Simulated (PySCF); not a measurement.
# EPR calculation, with input and output: C₂H₈OSi₂

System: C₂H₈OSi₂, multiplicity 3.
Method: UKS BHandHLYP, IGLO-III on C O Si, pcH-1 on H, non-relativistic, mean-field spin-orbit, GIAO (PySCF 2.14.0).

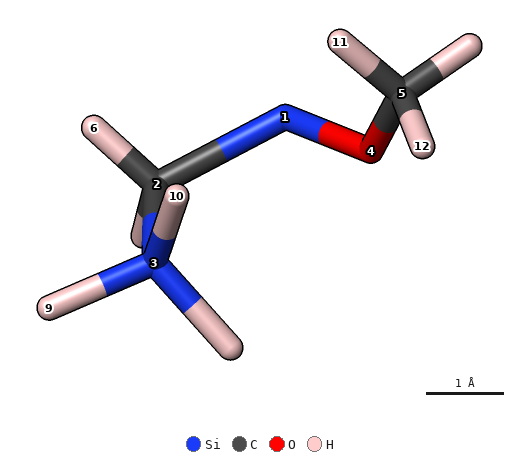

The structure (stick view, seen at a tilt; atoms are numbered from 1 in the order of the input). Bond lengths as drawn: C–H 1.10 Å, C–O 1.40 Å, C–Si 1.89 to 1.90 Å, H–Si 1.49 to 1.50 Å and O–Si 1.68 Å.

### The input
```
{"job": {"kind": "epr", "xc": "BHandHLYP"}, "charge": 0, "multiplicity": 3}
Si     1.429653     0.934563    -0.146084
C      0.372931     1.017488     1.434491
Si    -1.281554     0.153203     1.138320
O      0.617590     0.290677    -1.466949
C      0.782482    -0.988062    -2.021253
H      0.899853     0.525321     2.268309
H      0.188238     2.065767     1.722202
H     -2.085689     0.887378     0.119694
H     -2.050270     0.120087     2.422555
H     -1.066414    -1.253570     0.684573
H      1.084833    -1.737467    -1.267931
H     -0.176158    -1.302776    -2.463173
H      1.540448    -0.976054    -2.822986
```

The first line tells a small driver script what to run in PySCF; the rest is the geometry in Å.

Machine: 1 CPU thread, shared host.

Run as:
```bash
OMP_NUM_THREADS=1 python <driver script> task.json out
```

### What the program printed
```
UKS, coarse grid
  cycle   1  E = -735.05640851  |g| = 4.58e-01
  cycle   2  E = -735.00141832  |g| = 6.22e-01
  cycle   3  E = -735.14275624  |g| = 6.05e-02
  cycle   4  E = -735.14467552  |g| = 2.77e-02
  cycle   5  E = -735.14517496  |g| = 7.87e-03
  cycle   6  E = -735.14526586  |g| = 3.46e-03
  cycle   7  E = -735.14529279  |g| = 1.16e-03
  cycle   8  E = -735.14529555  |g| = 5.28e-04
UKS, final grid
  cycle   1  E = -735.14532372  |g| = 3.55e-04
  cycle   2  E = -735.14532382  |g| = 2.90e-04
  cycle   3  E = -735.14532387  |g| = 8.27e-05
  cycle   4  E = -735.14532389  |g| = 3.73e-05
  cycle   5  E = -735.14532389  |g| = 9.19e-06
E = -735.14532389 Eh   <S^2> = 2.0044 (exact 2.0000)
g shifts (ppm)      1          2          3
  rmc          -158       -158       -158
  gc             32         19         60
  oz_so       -2009       -390        438
  total       -2135       -529        340
hyperfine (MHz)  atom isotope    a_iso     a_fc   dipolar eigenvalues
    0  29Si    -545.67    -547.07    -78.44     -2.16     80.60
    1   13C      57.37      57.37    -10.03     -8.34     18.37
    2  29Si      -3.44      -3.46     -3.06      1.22      1.84
    3   17O     -34.62     -34.58    -17.11      4.13     12.98
    4   13C      19.54      19.54     -1.50     -1.19      2.69
    5    1H      14.25      14.25     -6.49     -1.43      7.92
    6    1H      19.06      19.06     -6.58     -1.35      7.92
    7    1H      -0.83      -0.83     -1.44     -0.94      2.38
    8    1H      10.11      10.11     -1.07     -0.62      1.68
    9    1H      -0.95      -0.95     -1.57     -1.01      2.59
   10    1H      -1.45      -1.45     -3.29     -1.20      4.49
   11    1H       4.10       4.10     -1.87     -1.30      3.17
   12    1H       0.55       0.55     -2.23     -1.65      3.88
zero-field splitting (cm-1)  D = 0.1052  E = 0.0260  (spin-spin -0.1731, spin-orbit -0.2344)
```

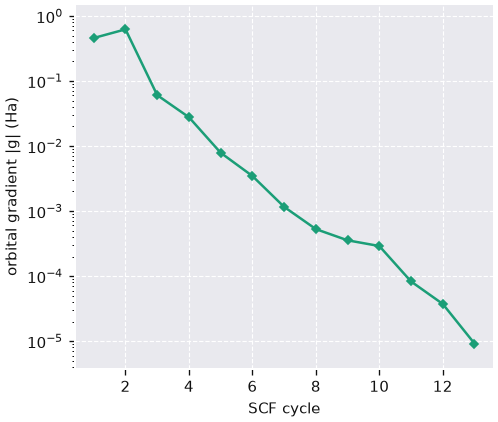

Convergence of the self-consistent field: orbital gradient |g| against the SCF cycle. All cycles printed in the log are drawn one after another.

### Summary

| quantity | value |
| --- | --- |
| outcome | converged |
| total energy | −735.145324 hartree |
| ⟨S²⟩ | 2.004 |
| isotropic g | 2.0015 |
| wall time | 1.8 min |
| peak memory | 1 GiB |

Hardware: one thread of Arm Neoverse V1. The machine was shared with other jobs.
